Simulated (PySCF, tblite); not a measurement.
**C6H12GeOSi: geometry, infrared bands and NMR shifts**

Wanted: the infrared bands and NMR shifts of C6H12GeOSi (`C=C(CC=O)[SiH]1[CH2][GeH2][CH2]1`), by calculation.

The runs use tblite 0.8.0 and PySCF 2.14.0, with density-fitted response routines of our own; the level of theory stands in each step. All values are computed, except where a source is named. Atoms are numbered from 0 throughout.

## (1) Starting geometry

21 atoms, charge 0, multiplicity 1; geometry from: force field or distance geometry start.

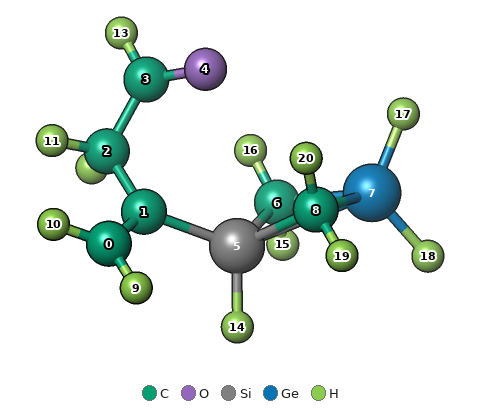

The starting geometry (carbon teal, oxygen purple, silicon grey, germanium blue, hydrogen green), atoms numbered.

## (2) Geometry optimisation with GFN2-xTB

What the job is given:

```
{"job": {"kind": "relax", "xc": "GFN2-xTB", "basis": "xTB"}, "charge": 0, "multiplicity": 1}
C     -1.786200    -1.494600     1.362100
C     -1.241100    -0.776000     0.355900
C     -2.118800     0.074000    -0.459400
C     -1.798500     1.521200    -0.443700
O     -0.882900     2.005100     0.207500
Si     0.582700    -0.903500     0.071400
C      1.198500     0.032700    -1.418000
Ge     2.707000     0.696000    -0.390200
C      1.667500     0.142200     1.134800
H     -1.140100    -2.115400     1.965500
H     -2.865900    -1.437400     1.549000
H     -3.168500    -0.011200    -0.032300
H     -2.196800    -0.303400    -1.499300
H     -2.414300     2.192400    -1.030500
H      0.997800    -2.306800     0.105900
H      1.586500    -0.673700    -2.187500
H      0.512200     0.797500    -1.831400
H      2.859700     2.223700    -0.485200
H      4.011800    -0.121200    -0.473100
H      2.295800    -0.515100     1.803800
H      1.184700     0.990300     1.694100
```

Launch:

```sh
$ OMP_NUM_THREADS=1 python probes_run.py task.json out
```

This one command runs all jobs of the session in turn.

The program printed:

```text
step      E/eV     max force
  0    -722.57976    3.057
  1    -722.84147    2.759
  2    -722.93892    1.115
  3    -722.99964    0.766
  4    -723.10655    0.694
  5    -723.15935    0.711
  6    -723.18896    0.303
  7    -723.20021    0.254
  8    -723.20775    0.211
  9    -723.21333    0.179
 10    -723.21786    0.168
 11    -723.22196    0.168
 12    -723.22630    0.165
 13    -723.23030    0.146
 14    -723.23347    0.132
 15    -723.23582    0.101
 16    -723.23765    0.096
 17    -723.23935    0.111
 18    -723.24116    0.123
 19    -723.24320    0.112
 20    -723.24554    0.120
 21    -723.24787    0.100
 22    -723.24975    0.095
 23    -723.25125    0.104
 24    -723.25280    0.122
 25    -723.25487    0.130
 26    -723.25768    0.139
 27    -723.26073    0.143
 28    -723.26319    0.095
 29    -723.26474    0.071
 30    -723.26583    0.078
 31    -723.26694    0.078
 32    -723.26820    0.144
 33    -723.26938    0.116
 34    -723.27094    0.118
 35    -723.27264    0.107
 36    -723.27446    0.105
 37    -723.27574    0.087
 38    -723.27749    0.135
 39    -723.27893    0.136
 40    -723.28031    0.116
 41    -723.28149    0.082
 42    -723.28267    0.084
 43    -723.28401    0.149
 44    -723.28576    0.132
 45    -723.28802    0.306
 46    -723.29072    0.182
 47    -723.29506    0.169
 48    -723.30246    0.215
 49    -723.30670    0.256
 50    -723.31386    0.261
 51    -723.32048    0.256
 52    -723.32843    0.250
 53    -723.33501    0.256
 54    -723.33334    0.407
 55    -723.34243    0.189
 56    -723.34500    0.132
 57    -723.35146    0.169
 58    -723.35365    0.174
 59    -723.35748    0.131
 60    -723.35964    0.093
 61    -723.36152    0.113
 62    -723.36297    0.106
 63    -723.36403    0.125
 64    -723.36479    0.091
 65    -723.36562    0.079
 66    -723.36661    0.089
 67    -723.36754    0.081
 68    -723.36814    0.065
 69    -723.36846    0.037
 70    -723.36871    0.035
 71    -723.36898    0.040
 72    -723.36923    0.046
 73    -723.36946    0.038
 74    -723.36970    0.040
 75    -723.37005    0.054
 76    -723.37055    0.057
 77    -723.37114    0.057
 78    -723.37169    0.044
 79    -723.37217    0.052
 80    -723.37264    0.059
 81    -723.37318    0.061
 82    -723.37370    0.053
 83    -723.37411    0.039
 84    -723.37442    0.036
 85    -723.37467    0.039
 86    -723.37490    0.058
 87    -723.37514    0.042
 88    -723.37538    0.031
 89    -723.37555    0.032
 90    -723.37570    0.029
 91    -723.37584    0.030
 92    -723.37598    0.029
 93    -723.37612    0.028
 94    -723.37627    0.033
 95    -723.37644    0.041
 96    -723.37664    0.041
 97    -723.37684    0.033
 98    -723.37696    0.027
 99    -723.37702    0.019
100    -723.37706    0.013
101    -723.37710    0.014
102    -723.37714    0.021
103    -723.37720    0.028
104    -723.37727    0.021
105    -723.37736    0.027
106    -723.37743    0.018
107    -723.37748    0.016
108    -723.37753    0.016
109    -723.37758    0.020
110    -723.37763    0.019
111    -723.37767    0.013
112    -723.37771    0.014
113    -723.37774    0.013
114    -723.37778    0.017
115    -723.37781    0.016
116    -723.37785    0.010
117    -723.37788    0.012
118    -723.37790    0.017
119    -723.37793    0.015
120    -723.37796    0.010
```

Along the way: (not every step is listed)

```csv
step,energy from step 0 (eV),largest force (eV/Å)
0,0.0000,3.0574
1,-0.2617,2.7590
2,-0.3592,1.1146
3,-0.4199,0.7658
4,-0.5268,0.6939
5,-0.5796,0.7109
6,-0.6092,0.3029
7,-0.6205,0.2536
8,-0.6280,0.2105
18,-0.6614,0.1231
28,-0.6834,0.0947
38,-0.6977,0.1355
48,-0.7227,0.2150
58,-0.7739,0.1737
68,-0.7884,0.0648
78,-0.7919,0.0440
88,-0.7956,0.0313
98,-0.7972,0.0274
108,-0.7978,0.0159
115,-0.7980,0.0162
116,-0.7981,0.0104
117,-0.7981,0.0117
118,-0.7981,0.0166
119,-0.7982,0.0150
120,-0.7982,0.0098
```

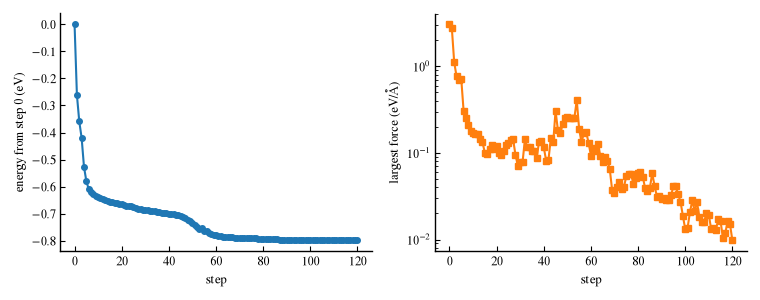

Energy and largest force along the relaxation.

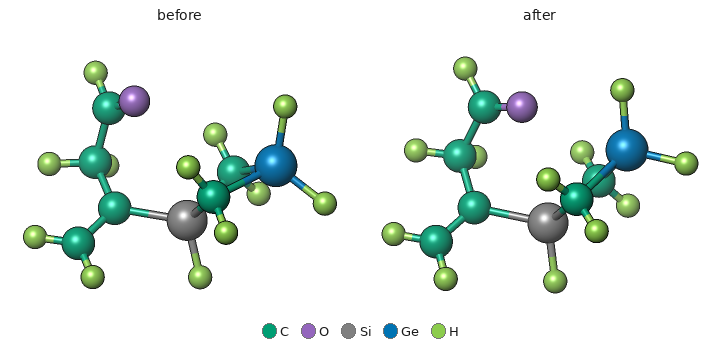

The geometry before (left) and after (right).

Distances of close pairs at the start and the end, largest changes first:

```csv
bond,before (Å),after (Å),change (Å)
Si5–C8,1.844,1.915,+0.071
Ge7–C8,1.927,1.993,+0.067
Si5–Ge7,2.699,2.758,+0.059
C6–Ge7,1.942,1.995,+0.053
Si5–C6,1.864,1.916,+0.052
C1–Si5,1.850,1.893,+0.043
C8–H19,1.129,1.086,-0.043
C2–H11,1.136,1.094,-0.042
```

The final coordinates are the input of the step that follows.

## (3) Vibrational analysis with GFN2-xTB

What the job is given:

```
{"job": {"kind": "ir", "xc": "GFN2-xTB", "basis": "xTB"}, "charge": 0, "multiplicity": 1}
C     -1.942232    -1.543534     1.311686
C     -1.305760    -0.810148     0.412363
C     -2.055830     0.202336    -0.402082
C     -1.435539     1.564856    -0.370431
O     -0.313288     1.816930    -0.033872
Si     0.556294    -1.012974     0.136402
C      1.240724    -0.258381    -1.485841
Ge     2.370319     0.989862    -0.415845
C      1.713956     0.059943     1.220622
H     -1.422818    -2.277175     1.902676
H     -3.003800    -1.452740     1.495181
H     -3.103611     0.276093    -0.095626
H     -2.049331    -0.102366    -1.455751
H     -2.116365     2.372215    -0.709532
H      0.847451    -2.455687     0.243168
H      1.814375    -0.972825    -2.069466
H      0.514977     0.199315    -2.150463
H      2.132956     2.467577    -0.554014
H      3.858509     0.785090    -0.666997
H      2.471582    -0.522062     1.737172
H      1.218510     0.690619     1.950178
```

The program printed:

```text
mode    cm-1     km/mol
  1      52.5      1.67
  2      73.5      1.80
  3     100.9      2.67
  4     106.6      4.23
  5     145.8     12.58
  6     167.9      3.28
  7     173.8      0.94
  8     249.1      7.56
  9     301.7      3.52
 10     363.9      1.30
 11     405.1      8.40
 12     436.4     19.99
 13     478.9      0.20
 14     513.7      0.85
 15     564.5     33.37
 16     592.6     29.74
 17     601.9     43.05
 18     614.6     93.10
 19     623.0     36.86
 20     648.3     41.47
 21     673.2      9.59
 22     717.7    235.34
 23     722.1     11.14
 24     753.6    126.47
 25     759.4    297.99
 26     768.0     97.13
 27     847.4    222.41
 28     914.1     30.76
 29     921.8      1.33
 30     928.7      3.15
 31     947.1     11.30
 32     971.0      9.58
 33    1017.4     19.24
 34    1045.1     64.44
 35    1050.5      3.75
 36    1111.2      2.93
 37    1213.5     20.97
 38    1279.6     29.28
 39    1374.5     13.70
 40    1409.5     16.90
 41    1429.2      7.06
 42    1432.8      3.46
 43    1449.9      2.46
 44    1687.4      3.68
 45    1780.3    274.41
 46    1828.9    480.14
 47    1968.6    473.48
 48    2152.7    439.11
 49    2745.6    153.93
 50    2912.1      8.46
 51    2950.7     31.60
 52    3002.3     31.60
 53    3006.2     45.86
 54    3012.3     36.33
 55    3028.9     21.88
 56    3053.9     62.41
 57    3125.2     31.62
```

The strongest bands and the atoms that carry them (share of the mass-weighted mode):

```csv
cm⁻¹,km/mol,atoms
718,235.3,"C8 19 %, C6 18 %, H20 13 %, H14 13 %"
759,298.0,"C6 32 %, Si5 29 %"
847,222.4,"H17 49 %, H18 44 %"
1780,274.4,"C3 60 %, O4 39 %"
1829,480.1,H18 91 %
1969,473.5,H17 91 %
2153,439.1,H14 97 %
2746,153.9,H13 94 %
```

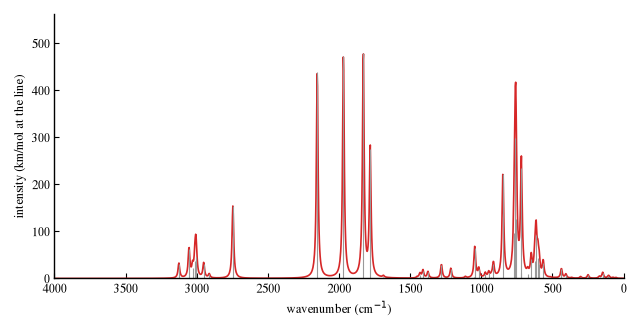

The infrared spectrum from these modes, unscaled. Lines are broadened to a width of 14 cm⁻¹ (Lorentzian).

## (4) Nuclear shieldings: PBE0/pcSseg-1

Settings changed since step 3:

```diff
@@ -1,2 +1,2 @@
-{"job": {"kind": "ir", "xc": "GFN2-xTB", "basis": "xTB"}, "charge": 0, "multiplicity": 1}
+{"job": {"kind": "nmr", "xc": "PBE0", "basis": "pcSseg-1"}, "charge": 0, "multiplicity": 1}
 C     -1.942232    -1.543534     1.311686
```

Method: GIAO PBE0/pcSseg-1 NMR shielding, non-relativistic, gas phase.

The program printed:

```text
coarse grid: 79752 points
cycle   1  E = -2676.3222632773  dE =  4.721e-01  |g| = 1.209e+00  |ddm| = 4.318e+00
cycle   2  E = -2675.8801423728  dE =  4.421e-01  |g| = 1.885e+00  |ddm| = 2.454e+00
cycle   3  E = -2676.4964048113  dE = -6.163e-01  |g| = 4.219e-01  |ddm| = 1.992e+00
cycle   4  E = -2676.5269126655  dE = -3.051e-02  |g| = 9.012e-02  |ddm| = 3.495e-01
cycle   5  E = -2676.5280884086  dE = -1.176e-03  |g| = 2.209e-02  |ddm| = 8.699e-02
cycle   6  E = -2676.5282078698  dE = -1.195e-04  |g| = 8.171e-03  |ddm| = 2.997e-02
cycle   7  E = -2676.5282225814  dE = -1.471e-05  |g| = 2.461e-03  |ddm| = 8.424e-03
cycle   8  E = -2676.5282239219  dE = -1.341e-06  |g| = 8.288e-04  |ddm| = 2.607e-03
final grid: 167888 points
cycle   9  E = -2676.5283217691  dE =  1.906e-07  |g| = 1.451e-03  |ddm| = 3.874e-03
cycle  10  E = -2676.5283205251  dE =  1.244e-06  |g| = 2.772e-03  |ddm| = 3.571e-03
cycle  11  E = -2676.5283222565  dE = -1.731e-06  |g| = 2.030e-04  |ddm| = 2.310e-03
cycle  12  E = -2676.5283222652  dE = -8.689e-09  |g| = 2.927e-05  |ddm| = 1.831e-04
cycle  13  E = -2676.5283222653  dE = -1.569e-10  |g| = 1.221e-05  |ddm| = 3.788e-05
converged SCF energy = -2676.5283222653

GIAO shielding tensors (ppm)
atom      isotropic    diamagn.    paramagn.     s11        s22        s33       span
  0 C       51.373     251.729    -200.357    -61.555     66.599    149.073    210.628
  1 C       35.578     263.570    -227.992    -86.553     18.954    174.332    260.885
  2 C      127.413     255.331    -127.918    102.535    114.794    164.911     62.376
  3 C      -21.298     248.750    -270.048   -116.188    -43.517     95.809    211.997
  4 O     -341.041     406.682    -747.723   -931.270   -440.560    348.707   1279.977
  5 Si     355.452     879.951    -524.499    324.807    353.050    388.499     63.693
  6 C      185.238     255.274     -70.036    167.527    192.663    195.523     27.996
  7 Ge    1448.857    2756.271   -1307.414   1370.738   1406.323   1569.512    198.774
  8 C      179.754     254.756     -75.002    156.450    187.560    195.251     38.801
  9 H       25.967      31.078      -5.111     22.828     23.981     31.090      8.262
 10 H       25.646      30.360      -4.714     22.446     24.760     29.734      7.288
 11 H       28.164      32.017      -3.853     25.252     27.822     31.419      6.168
 12 H       27.950      31.248      -3.298     24.601     28.305     30.944      6.344
 13 H       21.623      27.604      -5.981     18.954     21.283     24.632      5.677
 14 H       26.216      30.349      -4.133     22.964     24.499     31.184      8.220
 15 H       30.946      31.057      -0.111     26.409     27.702     38.727     12.318
 16 H       31.525      32.958      -1.433     26.861     29.277     38.437     11.576
 17 H       26.445      29.473      -3.027     20.028     21.634     37.674     17.646
 18 H       26.820      29.278      -2.458     21.125     21.128     38.206     17.081
 19 H       30.664      30.796      -0.133     26.131     27.829     38.031     11.900
 20 H       30.640      31.935      -1.295     27.184     27.455     37.282     10.099
```

Wall time 84 s (1 thread of Arm Neoverse V1, shared host); peak memory 1.1 GiB.

The references, computed at this level on geometries of the same kind, shield at (ppm): ¹H TMS 31.72, ¹³C TMS 186.9, ²⁹Si TMS 349.2, ¹⁷O H2O 336.1, ⁷³Ge GeMe4 1331. Their shielding less the atom's gives the shift. The references are single molecules in the gas phase, so shifts against H2O, NH3, PH3, H3PO4 or CFCl3 are not on the usual liquid scales and can be off by tens of ppm. Atoms listed in one row are averaged.

```csv
atoms,environment,σ (ppm),δ (ppm)
C3,aldehyde carbonyl carbon,-21.3,208.2
C1,fully substituted alkene carbon,35.6,151.3
C0,terminal =CH2 carbon,51.4,135.6
C2,sp3 CH2 α to a carbonyl,127.4,59.5
"C6, C8",sp3 CH2 bonded to Ge and Si,182.5,4.4
H13,hydrogen on an aldehyde carbonyl carbon,21.62,10.09
H10,hydrogen on a terminal =CH2 carbon,25.65,6.07
H9,hydrogen on a terminal =CH2 carbon,25.97,5.75
H14,"hydrogen on a silicon bonded to 3 C, in a 4-membered ring",26.22,5.50
H17,"hydrogen on a germanium bonded to 2 C, in a 4-membered ring",26.45,5.27
H18,"hydrogen on a germanium bonded to 2 C, in a 4-membered ring",26.82,4.90
"H11, H12",hydrogen on an sp3 CH2 α to a carbonyl,28.06,3.66
"H15, H19",hydrogen on an sp3 CH2 bonded to Ge and Si,30.80,0.91
"H16, H20",hydrogen on an sp3 CH2 bonded to Ge and Si,31.08,0.63
O4,aldehyde oxygen,-341.0,677.1
Si5,"silicon bonded to 3 C, H, in a 4-membered ring",355.5,-6.3
Ge7,"germanium bonded to 2 C, 2 H, in a 4-membered ring",1449,-118
```

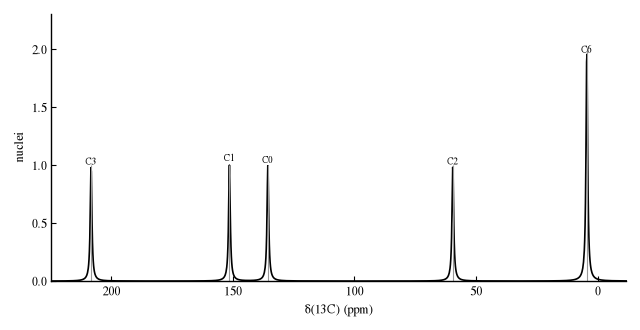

¹³C lines at the computed shifts, without couplings. Lines are broadened to a width of 0.82 ppm (Lorentzian).

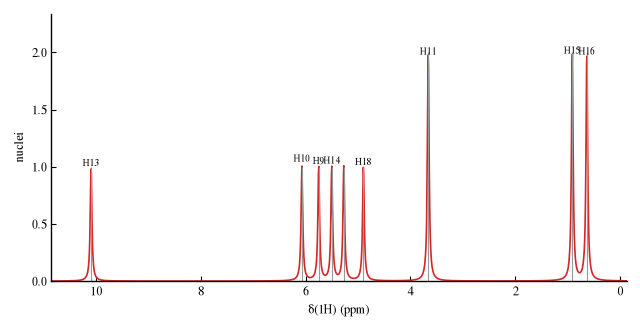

¹H lines at the computed shifts, without couplings. Lines are broadened to a width of 0.04 ppm (Lorentzian).

The run also stored atomic charges by several schemes (e):

```csv
atoms,Mulliken,IAO,Hirshfeld,ESP fit
C0,-0.09,-0.29,-0.09,-0.48
C1,-0.56,-0.25,-0.08,-0.09
C2,-0.20,-0.31,-0.07,-0.16
C3,0.26,0.28,0.15,0.51
O4,-0.37,-0.38,-0.15,-0.42
Si5,0.97,0.89,0.33,0.68
"C6, C8",-0.74,-0.80,-0.26,-0.66
Ge7,0.36,0.64,0.32,0.54
```

Mulliken charges:

C0 -0.09; C1 -0.56; C2 -0.20; C3 0.26; O4 -0.37; Si5 0.97; C6 -0.76; Ge7 0.36; C8 -0.72; H9 0.12; H10 0.10; H11 0.14; H12 0.17; H13 0.09; H14 -0.08; H15 0.15; H16 0.14; H17 -0.01; H18 -0.03; H19 0.15; H20 0.16

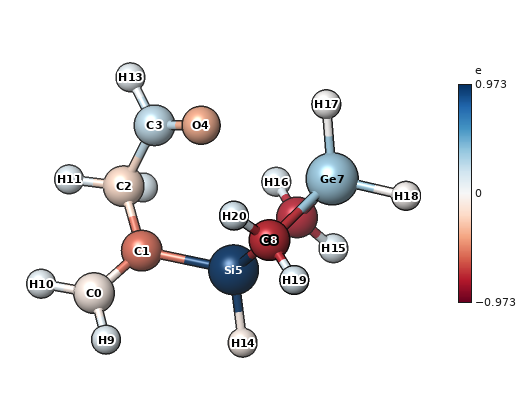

Mulliken charges, as colours on the atoms.

Mayer bond orders: C0–C1 2.02, C1–C2 1.01, C2–C3 0.99, C3–O4 1.97, C1–Si5 0.78, Si5–C6 0.89, C6–Ge7 0.95, Ge7–C8 0.96, C8–Si5 0.89.

Ring of atoms Si5, C6, Ge7, C8: NICS(0) 0.2, NICS(1) -0.3, NICS(1)zz 4.8 ppm (means of both faces).

## (5) Results

```
                                                               quantity                                                      value
                              strongest single infrared mode (GFN2-xTB)                                      1829 cm⁻¹, 480 km/mol
                                           zero-point energy (GFN2-xTB)                                              96.1 kcal/mol
¹³C shifts against TMS (PBE0/pcSseg-1, means over atoms taken as alike)                         208.2, 151.3, 135.6, 59.5, 4.4 ppm
 ¹H shifts against TMS (PBE0/pcSseg-1, means over atoms taken as alike)  10.09, 6.07, 5.75, 5.50, 5.27, 4.90, 3.66, 0.91, 0.63 ppm
                                 ¹⁷O shifts against H2O (PBE0/pcSseg-1)                                                  677.1 ppm
                                ²⁹Si shifts against TMS (PBE0/pcSseg-1)                                                   -6.3 ppm
                              ⁷³Ge shifts against GeMe4 (PBE0/pcSseg-1)                                                   -118 ppm
```

**Reading.** Over 120 steps the energy fell by 0.798 eV; of the close pairs, Si5–C8 changed most, 1.844 to 1.915 Å. No mode is imaginary among the 57: a minimum at this level. The strongest single mode, at 1829 cm⁻¹, moves mainly H18. GFN2-xTB is a fitted tight-binding method: band positions and strengths are rough. Its intensities can rank the bands wrongly. C3 (aldehyde carbonyl carbon) lies farthest downfield among carbon, at 208.2 ppm; low-lying n→π* states of the double bond to the heteroatom give a large paramagnetic term (-270 ppm). H13 (hydrogen on an aldehyde carbonyl carbon) lies farthest downfield among hydrogen, at 10.09 ppm; deshielded by the polar, anisotropic C=O bond. At PBE0/pcSseg-1: The largest span, 1280 ppm, is at O4, where the paramagnetic term is -748 ppm. Spin-orbit coupling is left out, which matters for shieldings and couplings at and beside the heavy atoms.
